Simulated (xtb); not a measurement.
## Frequency calculation, with input and output: C3H9MoO4 (part 1 of 2)

The run: frequency calculation of C3H9MoO4 (MoO(OMe)3), multiplicity 2, SMILES C[O][Mo](=[O])([O]C)[O]C. Method and program: GFN2-xTB (xtb 6.7.1).

The geometry was optimised with GFN2-xTB.

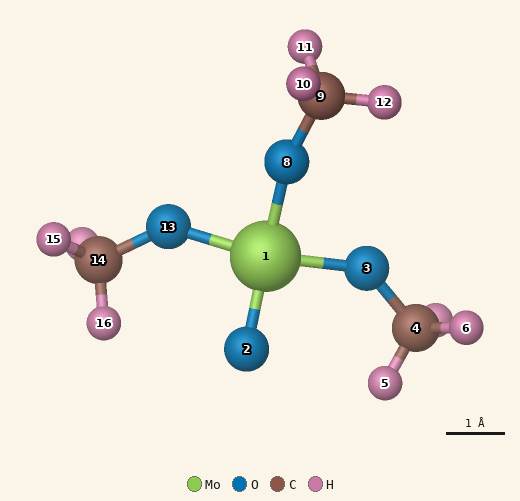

*The input geometry (ball-and-stick view, seen at a tilt; atoms are numbered from 1 in the order of the input). Sticks mark near contacts.*

Bond lengths as drawn: C–H 1.10 Å, C–O 1.38 to 1.39 Å and Mo–O 1.65 to 1.80 Å.

### The input (coord)
```
$coord
     -0.138044493404     -0.539138863356      0.519107766435  mo
      0.162875494681     -3.129273078813      2.218311703176  o
      3.176213875749     -0.276466932033     -0.219945223645  o
      5.321223102550     -1.781898351955     -0.019842124309  c
      4.882674360808     -3.445121903283      1.154131333354  h
      6.851126475786     -0.684553288646      0.855233352222  h
      5.947194881332     -2.397873479538     -1.902330597877  h
     -0.424338001285      2.695958878436     -0.244889608490  o
     -0.010714747127      5.224185666050     -0.700313604525  c
     -0.765395772257      6.384137355868      0.848109084732  h
     -0.957316357474      5.791821599366     -2.457910078517  h
      2.029131220839      5.588430376572     -0.883560346830  h
     -3.443383355248     -0.916139225219     -0.097642148859  o
     -5.288549737855     -2.763440998346      0.175857913158  c
     -6.945688371062     -1.948080867354      1.123839023576  h
     -4.518335163980     -4.327624003483      1.316439910198  h
     -5.878673412053     -3.474922884268     -1.684634148320  h
$end
```

### File xcontrol
```
$symmetry
   desy=0.001
$end
```

Launch command:
```bash
xtb coord --hess -I xcontrol --uhf 1 > xtb.out 2> xtb.err
```

### What the program printed
```
* xtb version 6.7.1
   ID    Z sym.   atoms
    1   42 mo     1
    2    8 o      2, 3, 8, 13
    3    6 c      4, 9, 14
    4    1 h      5-7, 10-12, 15-17

           -------------------------------------------------
          |                Calculation Setup                |
           -------------------------------------------------

          program call               : xtb coord --hess -I xcontrol --uhf 1
          coordinate file            : coord
          omp threads                :                     1

           -------------------------------------------------
          |                 G F N 2 - x T B                 |
           -------------------------------------------------

      * Hamiltonian:
        H0-scaling (s, p, d)           1.850000    2.230000    2.230000
        zeta-weighting                 0.500000
      * Dispersion:
        s8                             2.700000
        a1                             0.520000
        a2                             5.000000
        s9                             5.000000
      * Repulsion:
        kExp                           1.500000    1.000000
        rExp                           1.000000
      * Coulomb:
        alpha                          2.000000
        third order                    shell-resolved
        anisotropic                    true
        a3                             3.000000
        a5                             4.000000
        cn-shift                       1.200000
        cn-exp                         4.000000
        max-rad                        5.000000

          ...................................................
          :                      SETUP                      :
          :.................................................:
          :  # basis functions                  47          :
          :  # atomic orbitals                  46          :
          :  # shells                           26          :
          :  # electrons                        51          :
          :  max. iterations                   250          :
          :  Hamiltonian                  GFN2-xTB          :
          :  restarted?                      false          :
          :  GBSA solvation                  false          :
          :  PC potential                    false          :
          :  electronic temp.          300.0000000     K    :
          :  accuracy                    1.0000000          :
          :  -> integral cutoff          0.2500000E+02      :
          :  -> integral neglect         0.1000000E-07      :
          :  -> SCF convergence          0.1000000E-05 Eh   :
          :  -> wf. convergence          0.1000000E-03 e    :
          :  Broyden damping             0.4000000          :
          :  net charge                          0          :
          :  unpaired electrons                  1          :
          ...................................................

 iter      E             dE          RMSdq      gap      omega  full diag
   1    -28.9416034 -0.289416E+02  0.100E+01    2.53       0.0  T
   2    -29.2409106 -0.299307E+00  0.731E+00    1.23       1.0  T
   3    -29.5985654 -0.357655E+00  0.594E+00    2.15       1.0  T
   4    -29.5983048  0.260656E-03  0.384E+00    2.33       1.0  T
   5    -29.6057229 -0.741809E-02  0.542E+00    2.96       1.0  T
   6    -29.5806558  0.250671E-01  0.490E+00    2.92       1.0  T
   7    -29.6200126 -0.393568E-01  0.264E+00    2.51       1.0  T
   8    -29.6247294 -0.471681E-02  0.158E+00    2.58       1.0  T
   9    -29.6272669 -0.253753E-02  0.423E-01    2.67       1.0  T
  10    -29.6274094 -0.142439E-03  0.130E-01    2.71       1.0  T
  11    -29.6273766  0.327862E-04  0.169E-01    2.69       1.0  T
  12    -29.6274230 -0.464574E-04  0.123E-02    2.70       2.0  T
  13    -29.6274230  0.902293E-07  0.145E-02    2.70       1.7  T
  14    -29.6274232 -0.285428E-06  0.486E-03    2.70       5.0  T
  15    -29.6274233 -0.204319E-07  0.640E-04    2.70      37.9  T
  16    -29.6274233 -0.238863E-08  0.130E-04    2.70     187.0  T

   *** convergence criteria satisfied after 16 iterations ***

         #    Occupation            Energy/Eh            Energy/eV
      -------------------------------------------------------------
         1        2.0000           -0.7098176             -19.3151
       ...           ...                  ...                  ...
        20        2.0000           -0.4297376             -11.6938
        21        2.0000           -0.4227570             -11.5038
        22        2.0000           -0.4171746             -11.3519
        23        2.0000           -0.4136223             -11.2552
        24        2.0000           -0.3957838             -10.7698
        25        2.0000           -0.3938273             -10.7166
        26        1.0000           -0.3420194              -9.3068 (HOMO)
        27                         -0.2426532              -6.6029 (LUMO)
        28                         -0.2061781              -5.6104
        29                         -0.1740076              -4.7350
        30                         -0.0468645              -1.2752
        31                          0.0655849               1.7847
       ...                                ...                  ...
        46                          0.6947734              18.9057
      -------------------------------------------------------------
                  HL-Gap            0.0993662 Eh            2.7039 eV
             Fermi-level           -0.3301012 Eh           -8.9825 eV

 SCC (total)                   0 d,  0 h,  0 min,  0.040 sec
 SCC setup                      ...        0 min,  0.000 sec (  0.499%)
 Dispersion                     ...        0 min,  0.000 sec (  0.411%)
 classical contributions        ...        0 min,  0.000 sec (  0.119%)
 integral evaluation            ...        0 min,  0.004 sec ( 10.347%)
 iterations                     ...        0 min,  0.023 sec ( 58.889%)
 molecular gradient             ...        0 min,  0.011 sec ( 28.833%)
 printout                       ...        0 min,  0.000 sec (  0.830%)

         :::::::::::::::::::::::::::::::::::::::::::::::::::::
         ::                     SUMMARY                     ::
         :::::::::::::::::::::::::::::::::::::::::::::::::::::
         :: total energy             -29.412234657826 Eh    ::
         :: gradient norm              0.000039070659 Eh/a0 ::
         :: HOMO-LUMO gap              2.703891491724 eV    ::
         ::.................................................::
         :: SCC energy               -29.627394382357 Eh    ::
         :: -> isotropic ES            0.147279781422 Eh    ::
         :: -> anisotropic ES          0.003941073425 Eh    ::
         :: -> anisotropic XC          0.005000375941 Eh    ::
         :: -> dispersion             -0.011451610891 Eh    ::
         :: repulsion energy           0.215159724531 Eh    ::
         :: add. restraining           0.000000000000 Eh    ::
         :: total charge               0.000000000000 e     ::
         :::::::::::::::::::::::::::::::::::::::::::::::::::::

           -------------------------------------------------
          |                Numerical Hessian                |
           -------------------------------------------------
step length          :   0.00500
SCC accuracy         :   0.30000
Hessian scale factor :   1.00000
frozen atoms in %    :   0.00000    0
RMS gradient         :   0.00004
estimated CPU  time      0.04 min

writing file <hessian>.

 projected vibrational frequencies (cm⁻¹)
eigval :       -0.00    -0.00    -0.00     0.00     0.00     0.00
eigval :       21.92    67.17    75.06    94.35   102.86   128.25
eigval :      148.52   154.35   173.36   245.83   282.96   304.29
eigval :      330.09   385.62   392.48   472.96   481.79   906.47
eigval :     1094.58  1103.15  1118.41  1120.38  1127.47  1127.90
eigval :     1130.32  1134.69  1167.02  1381.64  1383.43  1400.34
eigval :     1446.86  1448.27  1452.48  1453.69  1460.58  1464.18
eigval :     2835.05  2840.32  2860.14  2869.91  2870.03  2880.21
eigval :     2886.87  2889.18  2900.67
           -------------------------------------------------
          |                Property Printout                |
           -------------------------------------------------

    * Orbital Energies and Occupations

         #    Occupation            Energy/Eh            Energy/eV
      -------------------------------------------------------------
         1        2.0000           -0.7098183             -19.3151
       ...           ...                  ...                  ...
        14        2.0000           -0.5287085             -14.3869
        15        2.0000           -0.5240355             -14.2597
        16        2.0000           -0.5229161             -14.2293
        17        2.0000           -0.4469837             -12.1630
        18        2.0000           -0.4441131             -12.0849
        19        2.0000           -0.4359222             -11.8620
        20        2.0000           -0.4297384             -11.6938
        21        2.0000           -0.4227578             -11.5038
        22        2.0000           -0.4171753             -11.3519
        23        2.0000           -0.4136231             -11.2553
        24        2.0000           -0.3957846             -10.7698
        25        2.0000           -0.3938281             -10.7166
        26        1.0000           -0.3420197              -9.3068 (HOMO)
        27                         -0.2426536              -6.6029 (LUMO)
        28                         -0.2061784              -5.6104
        29                         -0.1740080              -4.7350
        30                         -0.0468650              -1.2753
        31                          0.0655843               1.7846
        32                          0.0748382               2.0364
        33                          0.0826693               2.2495
        34                          0.1220940               3.3223
        35                          0.1270506               3.4572
        36                          0.1524205               4.1476
        37                          0.1799095               4.8956
       ...                                ...                  ...
        46                          0.6947731              18.9057
      -------------------------------------------------------------
                  HL-Gap            0.0993661 Eh            2.7039 eV
             Fermi-level           -0.3301016 Eh           -8.9825 eV

     #   Z          covCN         q      C6AA      α(0)
     1  42 mo       3.426     1.020   341.242    44.445
     2   8 o        0.804    -0.578    25.607     6.783
     3   8 o        1.655    -0.396    20.781     6.154
     4   6 c        3.712     0.052    19.830     6.363
     5   1 h        0.923     0.081     1.970     2.195
     6   1 h        0.923     0.065     2.143     2.290
     7   1 h        0.923     0.061     2.188     2.313
     8   8 o        1.656    -0.408    20.996     6.186
     9   6 c        3.651     0.069    19.727     6.379
    10   1 h        0.923     0.053     2.280     2.362
    11   1 h        0.923     0.055     2.255     2.348
    12   1 h        0.923     0.053     2.282     2.362
    13   8 o        1.655    -0.391    20.674     6.138
    14   6 c        3.713     0.052    19.823     6.362
    15   1 h        0.923     0.067     2.118     2.276
    16   1 h        0.923     0.081     1.965     2.192
    17   1 h        0.923     0.062     2.173     2.305

 Mol. C6AA /au·bohr⁶  :       3921.669441
 Mol. C8AA /au·bohr⁸  :     153427.250035
 Mol. α(0) /au        :        109.452184

Wiberg/Mayer (AO) data.
largest (>0.10) Wiberg bond orders for each atom

 ---------------------------------------------------------------------------
     #   Z sym  total        # sym  WBO       # sym  WBO       # sym  WBO
```

Time and hardware: the xtb run behind this (17 atoms in its input) took 2.6 s of wall time on one thread of Intel Xeon at 2.5 GHz (Skylake/Cascade Lake). The host was shared, so the time is rough.
